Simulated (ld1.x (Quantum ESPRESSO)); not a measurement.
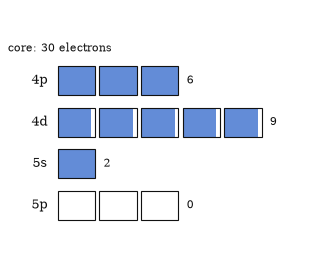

Figure 1. The valence shells of the reference configuration: a box for each of the 2l + 1 orbitals, shaded by the share of the shell that is filled, with the electron count at the right.

**Pseudopotential generation: Ag (part 1 of 2)**

System: silver (Ag, Z = 47), core [Ar] 3d10 4s2, reference valence 4p6 4d9 5s2 5p0, valence charge 17.
Method: ultrasoft potential, PBEsol, non-relativistic, made with ld1.x (Quantum ESPRESSO) 7.5.

## Log
```
     Program LD1 v.7.5
     --------------------------- All-electron run ----------------------------

     Ag

     atomic number is 47.00
     dft =PBESOL   lsd =0 sic =0 latt =0  beta=0.20 tr2=1.0E-14
     Exchange-correlation= PBESOL
                           (   1   4  10   8   0   0   0)
     mesh =1237 r(mesh) =  99.46963 a.u. xmin = -7.00 dx = 0.01250
     1 Ry =  13.60569312 eV

     n l     nl                  e(Ry)          e(Ha)          e(eV)
     1 0     1S 1( 2.00)     -1802.1788      -901.0894    -24519.8910
     2 0     2S 1( 2.00)      -260.1994      -130.0997     -3540.1935
     2 1     2P 1( 6.00)      -242.1928      -121.0964     -3295.2015
     3 0     3S 1( 2.00)       -47.7475       -23.8738      -649.6383
     3 1     3P 1( 6.00)       -40.4906       -20.2453      -550.9022
     4 0     4S 1( 2.00)        -6.7690        -3.3845       -92.0963
     4 1     4P 1( 6.00)        -4.4799        -2.2400       -60.9527
     3 2     3D 1(10.00)       -27.0658       -13.5329      -368.2488
     4 2     4D 1( 9.00)        -0.8478        -0.4239       -11.5344
     5 0     5S 1( 2.00)        -0.3846        -0.1923        -5.2333
     5 1     5P 1( 0.00)        -0.0951        -0.0475        -1.2938

     final scf error:  5.1E-15 reached in  29 iterations

     Etot =  -10394.006780 Ry,   -5197.003390 Ha, -141417.666568 eV

     Ekin =   10389.141434 Ry,    5194.570717 Ha,  141351.470165 eV
     Encl =  -24745.187470 Ry,  -12372.593735 Ha, -336675.426981 eV
     Eh   =    4248.271567 Ry,    2124.135784 Ha,   57800.679249 eV
     Exc  =    -286.232312 Ry,    -143.116156 Ha,   -3894.389001 eV

     normalization and overlap integrals

     s(1S/1S) =  1.000000  <r> =   0.0324  <r2> =    0.0014  r(max) =   0.0215
     s(2S/2S) =  1.000000  <r> =   0.1406  <r2> =    0.0232  r(max) =   0.1194
     s(2P/2P) =  1.000000  <r> =   0.1201  <r2> =    0.0175  r(max) =   0.0930
     s(3S/3S) =  1.000000  <r> =   0.3815  <r2> =    0.1663  r(max) =   0.3455
     s(3P/3P) =  1.000000  <r> =   0.3734  <r2> =    0.1617  r(max) =   0.3328
     s(4S/4S) =  1.000000  <r> =   0.9395  <r2> =    1.0003  r(max) =   0.8499
     s(4P/4P) =  1.000000  <r> =   1.0085  <r2> =    1.1659  r(max) =   0.8824
     s(3D/3D) =  1.000000  <r> =   0.3457  <r2> =    0.1422  r(max) =   0.2725
     s(4D/4D) =  1.000000  <r> =   1.3379  <r2> =    2.1845  r(max) =   1.0252
     s(5S/5S) =  1.000000  <r> =   3.0722  <r2> =   10.9123  r(max) =   2.4902
     s(5P/5P) =  1.000000  <r> =   4.5198  <r2> =   24.5516  r(max) =   3.3614

     ------------------------ End of All-electron run ------------------------

     --------------------- Generating US pseudopotential ---------------------

      Generating local potential from pseudized AE potential:
      Matching radius rcloc =   1.0500

      Local pseudo, rcloc= 1.051 Estimated cut-off energy=    22.70 Ry

      Wfc   5S  rcut= 1.868  Using Troullier-Martins method
      Wfc-us  5S rcutus= 2.339  Estimated cut-off energy=     7.93 Ry

      Wfc   5S  rcut= 1.868  Using Troullier-Martins method
      Wfc-us  5S rcutus= 2.339  Estimated cut-off energy=    11.47 Ry

      Wfc   4P  rcut= 1.350  Using Troullier-Martins method
      Wfc-us  4P rcutus= 1.690  Estimated cut-off energy=    30.17 Ry

      Wfc   5P  rcut= 1.350  Using Troullier-Martins method
      Wfc-us  5P rcutus= 1.690  Estimated cut-off energy=    56.13 Ry

      Wfc   4D  rcut= 0.861  Using Troullier-Martins method
      Wfc-us  4D rcutus= 1.690  Estimated cut-off energy=    40.91 Ry

      Wfc   4D  rcut= 0.861  Using Troullier-Martins method
      Wfc-us  4D rcutus= 1.690  Estimated cut-off energy=    43.89 Ry

     ------------------- End of pseudopotential generation -------------------

     --------------------------- All-electron run ----------------------------

     Ag

     atomic number is 47.00
     dft =PBESOL   lsd =0 sic =0 latt =0  beta=0.20 tr2=1.0E-14
     Exchange-correlation= PBESOL
                           (   1   4  10   8   0   0   0)
     mesh =1237 r(mesh) =  99.46963 a.u. xmin = -7.00 dx = 0.01250
     1 Ry =  13.60569312 eV

     n l     nl                  e(Ry)          e(Ha)          e(eV)
     1 0     1S 1( 2.00)     -1802.1788      -901.0894    -24519.8910
     2 0     2S 1( 2.00)      -260.1994      -130.0997     -3540.1935
     2 1     2P 1( 6.00)      -242.1928      -121.0964     -3295.2015
     3 0     3S 1( 2.00)       -47.7475       -23.8738      -649.6383
     3 1     3P 1( 6.00)       -40.4906       -20.2453      -550.9022
     4 0     4S 1( 2.00)        -6.7690        -3.3845       -92.0963
     4 1     4P 1( 6.00)        -4.4799        -2.2400       -60.9527
     3 2     3D 1(10.00)       -27.0658       -13.5329      -368.2488
     4 2     4D 1( 9.00)        -0.8478        -0.4239       -11.5344
     5 0     5S 1( 2.00)        -0.3846        -0.1923        -5.2333
     5 1     5P 1( 0.00)        -0.0951        -0.0475        -1.2938

     final scf error:  5.1E-15 reached in  29 iterations

     Etot =  -10394.006780 Ry,   -5197.003390 Ha, -141417.666568 eV

     Ekin =   10389.141434 Ry,    5194.570717 Ha,  141351.470165 eV
     Encl =  -24745.187470 Ry,  -12372.593735 Ha, -336675.426981 eV
     Eh   =    4248.271567 Ry,    2124.135784 Ha,   57800.679249 eV
     Exc  =    -286.232312 Ry,    -143.116156 Ha,   -3894.389001 eV

     normalization and overlap integrals

     s(1S/1S) =  1.000000  <r> =   0.0324  <r2> =    0.0014  r(max) =   0.0215
     s(2S/2S) =  1.000000  <r> =   0.1406  <r2> =    0.0232  r(max) =   0.1194
     s(2P/2P) =  1.000000  <r> =   0.1201  <r2> =    0.0175  r(max) =   0.0930
     s(3S/3S) =  1.000000  <r> =   0.3815  <r2> =    0.1663  r(max) =   0.3455
     s(3P/3P) =  1.000000  <r> =   0.3734  <r2> =    0.1617  r(max) =   0.3328
     s(4S/4S) =  1.000000  <r> =   0.9395  <r2> =    1.0003  r(max) =   0.8499
     s(4P/4P) =  1.000000  <r> =   1.0085  <r2> =    1.1659  r(max) =   0.8824
     s(3D/3D) =  1.000000  <r> =   0.3457  <r2> =    0.1422  r(max) =   0.2725
     s(4D/4D) =  1.000000  <r> =   1.3379  <r2> =    2.1845  r(max) =   1.0252
     s(5S/5S) =  1.000000  <r> =   3.0722  <r2> =   10.9123  r(max) =   2.4902
     s(5P/5P) =  1.000000  <r> =   4.5198  <r2> =   24.5516  r(max) =   3.3614

     ------------------------ End of All-electron run ------------------------

     Computing logarithmic derivative in   2.53735
     Message from routine run_pseudo:
     Warning: convergence not achieved
     Computing logarithmic derivative in   2.53735
     Computing the partial wave expansion
     R is outside the sphere for l=    0 j= 0.00
     R is outside the sphere for l=    0 j= 0.00
     R is outside the sphere for l=    1 j= 0.00
     R is outside the sphere for l=    1 j= 0.00
     R is outside the sphere for l=    2 j= 0.00
     R is outside the sphere for l=    2 j= 0.00

     ---------------------- Testing the pseudopotential ----------------------

     Ag

     atomic number is 47.00   valence charge is 17.00
     dft =PBESOL   lsd =0 sic =0 latt =0  beta=0.20 tr2=1.0E-14
     mesh =1237 r(mesh) =  99.46963 xmin = -7.00 dx = 0.01250

     n l     nl             e AE (Ry)        e PS (Ry)    De AE-PS (Ry)
     2 1     4P   1( 6.00)       -4.47994       -4.47994        0.00000
     3 2     4D   1( 9.00)       -0.84776       -0.84776        0.00000
     1 0     5S   1( 2.00)       -0.38464       -0.38464        0.00000
     3 1     5P   1( 0.00)       -0.09509       -0.06189       -0.03320  !

     eps = 2.7E-12  iter =201

     Etot =  -10394.006780 Ry,   -5197.003390 Ha, -141417.666568 eV
     Etotps =  -221.244417 Ry,    -110.622209 Ha,   -3010.183648 eV

     Ekin =      65.457697 Ry,      32.728848 Ha,     890.597331 eV
     Encl =    -521.751960 Ry,    -260.875980 Ha,   -7098.797051 eV
     Ehrt =     192.897904 Ry,      96.448952 Ha,    2624.509682 eV
     Ecxc =     -22.448856 Ry,     -11.224428 Ha,    -305.432244 eV
     Epseu=      64.600798 Ry,      32.300399 Ha,     878.938634 eV

     ---------------------- End of pseudopotential test ----------------------
```

## Output of the test run (extracts)
```
     ---------------------- Testing the pseudopotential ----------------------

     Ag

     atomic number is 47.00   valence charge is 17.00
     dft =PBESOL   lsd =0 sic =0 latt =0  beta=0.20 tr2=1.0E-14
     mesh =1237 r(mesh) =  99.46963 xmin = -7.00 dx = 0.01250

     n l     nl             e AE (Ry)        e PS (Ry)    De AE-PS (Ry)
     2 1     4P   1( 6.00)       -4.47994       -4.47994        0.00000
     3 2     4D   1( 9.00)       -0.84776       -0.84776        0.00000
     1 0     5S   1( 2.00)       -0.38464       -0.38464        0.00000
     3 1     5P   1( 0.00)       -0.09509       -0.06189       -0.03320  !

     eps = 8.2E-16  iter = 65

     Etot =  -10394.006780 Ry,   -5197.003390 Ha, -141417.666568 eV
     Etotps =  -221.244417 Ry,    -110.622209 Ha,   -3010.183648 eV

     Ekin =      65.457697 Ry,      32.728848 Ha,     890.597331 eV
     Encl =    -521.751960 Ry,    -260.875980 Ha,   -7098.797052 eV
     Ehrt =     192.897904 Ry,      96.448952 Ha,    2624.509682 eV
     Ecxc =     -22.448856 Ry,     -11.224428 Ha,    -305.432244 eV
     Epseu=      64.600798 Ry,      32.300399 Ha,     878.938634 eV

     ---------------------- End of pseudopotential test ----------------------

     ---------------------- Testing the pseudopotential ----------------------

     Ag

     atomic number is 47.00   valence charge is 17.00
     dft =PBESOL   lsd =0 sic =0 latt =0  beta=0.20 tr2=1.0E-14
     mesh =1237 r(mesh) =  99.46963 xmin = -7.00 dx = 0.01250

     n l     nl             e AE (Ry)        e PS (Ry)    De AE-PS (Ry)
     2 1     4P   1( 6.00)       -4.16251       -4.15387       -0.00864  !
     3 2     4D   1(10.00)       -0.58194       -0.57869       -0.00325
     1 0     5S   1( 1.00)       -0.29379       -0.29555        0.00176
     3 1     5P   1( 0.00)       -0.05151       -0.03236       -0.01915  !

     eps = 1.6E-12  iter =201

     Etot =  -10394.380560 Ry,   -5197.190280 Ha, -141422.752097 eV
     Etotps =  -221.615242 Ry,    -110.807621 Ha,   -3015.228974 eV
     dEtot_ae =      -0.373779 Ry
     dEtot_ps =      -0.370825 Ry,   Delta E=      -0.002955 Ry

     Ekin =      67.734877 Ry,      33.867438 Ha,     921.579944 eV
     Encl =    -528.433369 Ry,    -264.216684 Ha,   -7189.702254 eV
     Ehrt =     197.693717 Ry,      98.846859 Ha,    2689.760046 eV
     Ecxc =     -22.939314 Ry,     -11.469657 Ha,    -312.105269 eV
     Epseu=      64.328848 Ry,      32.164424 Ha,     875.238558 eV

     ---------------------- End of pseudopotential test ----------------------

     ---------------------- Testing the pseudopotential ----------------------

     Ag

     atomic number is 47.00   valence charge is 17.00
     dft =PBESOL   lsd =0 sic =0 latt =0  beta=0.20 tr2=1.0E-14
     mesh =1237 r(mesh) =  99.46963 xmin = -7.00 dx = 0.01250

     n l     nl             e AE (Ry)        e PS (Ry)    De AE-PS (Ry)
     2 1     4P   1( 6.00)       -4.75127       -4.73940       -0.01186  !
     3 2     4D   1(10.00)       -1.16661       -1.16246       -0.00415
     1 0     5S   1( 0.00)       -0.76932       -0.77313        0.00380
     3 1     5P   1( 0.00)       -0.43963       -0.38846       -0.05117  !

     eps = 2.4E-15  iter = 15

     Etot =  -10393.854943 Ry,   -5196.927472 Ha, -141415.600723 eV
     Etotps =  -221.086900 Ry,    -110.543450 Ha,   -3008.040514 eV
     dEtot_ae =       0.151837 Ry
     dEtot_ps =       0.157517 Ry,   Delta E=      -0.005681 Ry

     Ekin =      68.197042 Ry,      34.098521 Ha,     927.868028 eV
     Encl =    -518.846023 Ry,    -259.423012 Ha,   -7059.259769 eV
     Ehrt =     188.008908 Ry,      94.004454 Ha,    2557.991507 eV
     Ecxc =     -22.629675 Ry,     -11.314837 Ha,    -307.892411 eV
     Epseu=      64.182848 Ry,      32.091424 Ha,     873.252130 eV

     ---------------------- End of pseudopotential test ----------------------

     ---------------------- Testing the pseudopotential ----------------------

     Ag

     atomic number is 47.00   valence charge is 17.00
     dft =PBESOL   lsd =0 sic =0 latt =0  beta=0.20 tr2=1.0E-14
     mesh =1237 r(mesh) =  99.46963 xmin = -7.00 dx = 0.01250

     n l     nl             e AE (Ry)        e PS (Ry)    De AE-PS (Ry)
     2 1     4P   1( 6.00)       -5.79953       -5.79098       -0.00855  !
     3 2     4D   1( 9.00)       -2.15123       -2.14697       -0.00426
     1 0     5S   1( 0.00)       -1.45061       -1.45204        0.00143
     3 1     5P   1( 0.00)       -1.02374       -0.92731       -0.09643  !

     eps = 5.1E-15  iter = 12

     Etot =  -10392.206896 Ry,   -5196.103448 Ha, -141393.177892 eV
     Etotps =  -219.443402 Ry,    -109.721701 Ha,   -2985.679586 eV
     dEtot_ae =       1.799885 Ry
     dEtot_ps =       1.801015 Ry,   Delta E=      -0.001131 Ry

     Ekin =      66.031044 Ry,      33.015522 Ha,     898.398126 eV
     Encl =    -500.026904 Ry,    -250.013452 Ha,   -6803.212604 eV
     Ehrt =     172.048622 Ry,      86.024311 Ha,    2340.840758 eV
     Ecxc =     -21.657205 Ry,     -10.828602 Ha,    -294.661283 eV
     Epseu=      64.161040 Ry,      32.080520 Ha,     872.955418 eV

     ---------------------- End of pseudopotential test ----------------------

     ---------------------- Testing the pseudopotential ----------------------

     Ag

     atomic number is 47.00   valence charge is 17.00
     dft =PBESOL   lsd =0 sic =0 latt =0  beta=0.20 tr2=1.0E-14
     mesh =1237 r(mesh) =  99.46963 xmin = -7.00 dx = 0.01250

     n l     nl             e AE (Ry)        e PS (Ry)    De AE-PS (Ry)
     2 1     4P   1( 6.00)       -4.60490       -4.94130        0.33640  !
     3 2     4D   1( 9.00)       -0.96876       -1.30574        0.33698  !
     1 0     5S   1( 1.00)       -0.46173       -0.74522        0.28349  !
     3 1     5P   1( 1.00)       -0.15442       -0.01833       -0.13609  !

     eps = 5.7E-01  iter =201

     Etot =  -10393.708148 Ry,   -5196.854074 Ha, -141413.603471 eV
     Etotps =  -220.677977 Ry,    -110.338988 Ha,   -3002.476834 eV
     dEtot_ae =       0.298632 Ry
     dEtot_ps =       0.566440 Ry,   Delta E=      -0.267808 Ry

     Ekin =      66.133644 Ry,      33.066822 Ha,     899.794062 eV
     Encl =    -514.179714 Ry,    -257.089857 Ha,   -6995.771395 eV
     Ehrt =     185.341345 Ry,      92.670672 Ha,    2521.697462 eV
     Ecxc =     -22.132037 Ry,     -11.066018 Ha,    -301.121703 eV
     Epseu=      64.158785 Ry,      32.079393 Ha,     872.924740 eV

     ---------------------- End of pseudopotential test ----------------------
```

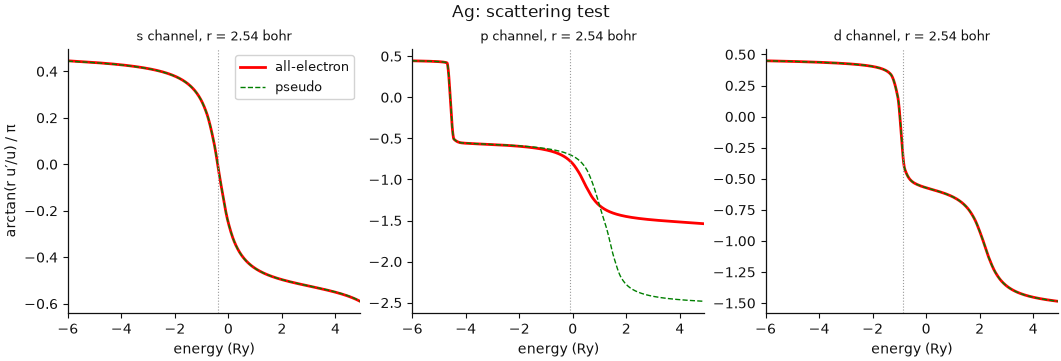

Figure 2. Unwrapped phase arctan(r u′/u) in units of π against energy, all-electron (solid) and pseudo (dashed); the pseudo phase is matched to the all-electron one at the reference energy. Here u = r R(r). A near-vertical step is a level narrower than the spacing of the points behind the curves. The dotted line marks the reference energy of the channel.

- First channel to depart above its reference energy: the p channel: it already misses by more than 0.05 rad at the reference energy, while s stays within 0.05 rad to the top of the range.
- Range over which the phases agree within 0.05 rad: s: over the whole range drawn; p: nowhere near the reference energy; d: over the whole range drawn. The potential isn't sound: its ghost test gives ghost state below the valence levels: s at -657.6 eV (p not tested); its overlap operator has a negative eigenvalue, -0.25.

(Continued in part 2.) Outcome of the run: generated, but the overlap operator is not positive, so unusable.

The run behind this needed 2.4 s (wall time) on one thread (processor not recorded).
